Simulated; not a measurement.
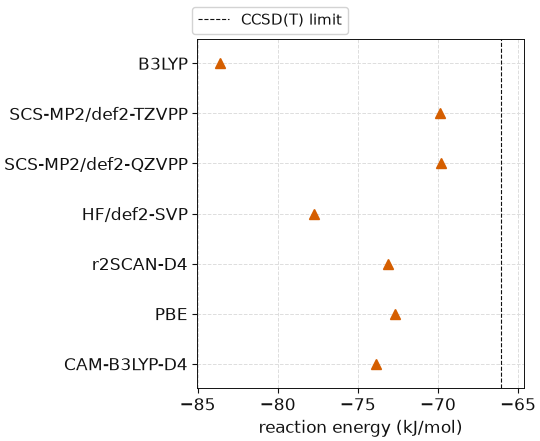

Electronic reaction energy of CH₈ClNSi₂ (CN[SiH]([SiH3])Cl) + HF (F) → Si₂H₄ClF (F[SiH]([SiH3])Cl) + CH₅N (CN) (SMILES in brackets) at several levels (functionals in def2-TZVPP unless a basis is named), isolated molecules at PBE0-D4 triple-zeta geometries, minima by their frequencies, no zero-point or thermal terms. The line is frozen-core CCSD(T) at the basis limit (MP2 extrapolated from triple and quadruple zeta, plus CCSD(T) less MP2 in a smaller set). No dispersion term is added to B3LYP and PBE. The distance of SCS-MP2/def2-TZVPP, SCS-MP2/def2-QZVPP and HF/def2-SVP to the limit includes basis error.

**What range do the values span, the line included?**

From −83.6 kJ/mol (B3LYP) to −66.0 kJ/mol (CCSD(T) limit).

**Give the values.**

```tsv
level	kJ/mol	less CCSD(T) limit
B3LYP	−83.6	−17.6
SCS-MP2/def2-TZVPP	−69.9	−3.8
SCS-MP2/def2-QZVPP	−69.8	−3.8
HF/def2-SVP	−77.8	−11.7
r2SCAN-D4	−73.1	−7.1
PBE	−72.7	−6.6
CAM-B3LYP-D4	−73.8	−7.8
CCSD(T) limit	−66.0	0.0
```

Caveats: one conformer of each flexible molecule.
